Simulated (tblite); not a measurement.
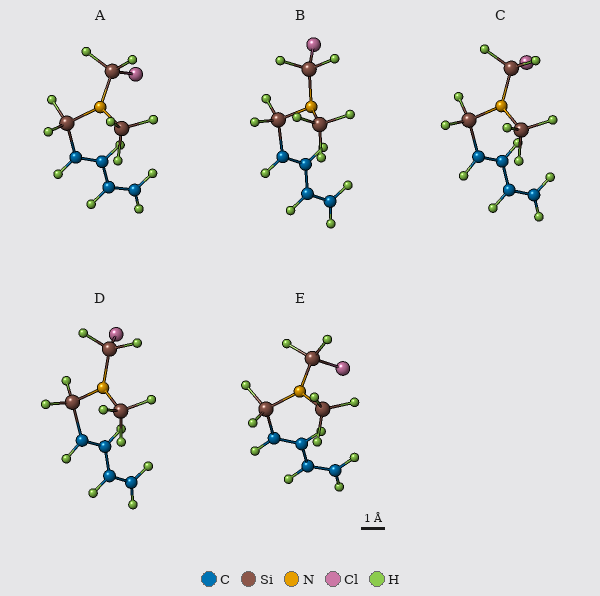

5 geometries from one relaxation of C4H12ClNSi3, in shuffled order. Style: ball-and-stick. Shown from a free direction.

Theory: GFN2-xTB geometry optimisation, gas phase (tblite). 

### Put them in the order of the run, from the start to the converged end.

B, D, C, A, E. They are steps 0, 48, 115, 130, 181, at +0.827 eV, +0.088 eV, +0.061 eV, +0.024 eV relative to the last. The energy falls by 0.827 eV in 181 geometry steps. The Cl atom moves most after the best rigid fit: 2.24 Å. Largest moves by element: Cl 2.24 Å, H 1.99 Å, Si 0.78 Å, C 0.70 Å, N 0.63 Å. Near-neighbour distances that change, for instance: N–Si 1.685 → 1.748 Å, N–Si 1.682 → 1.729 Å, C–Si 1.835 → 1.875 Å, Cl–Si 2.040 → 2.008 Å. Bond angles that change, for instance: Si–N–Si 110.4° → 121.2°, Si–N–Si 108.9° → 119.6°, Si–N–Si 110.3° → 118.9°. Among other motions, groups turn about C–Si by about 45°.

The GFN2-xTB geometry optimisation behind this (21 atoms in its input) took 2.5 s of wall time on one thread of Arm Neoverse V1, with a peak memory of 0.18 GiB. The host was shared with other jobs.
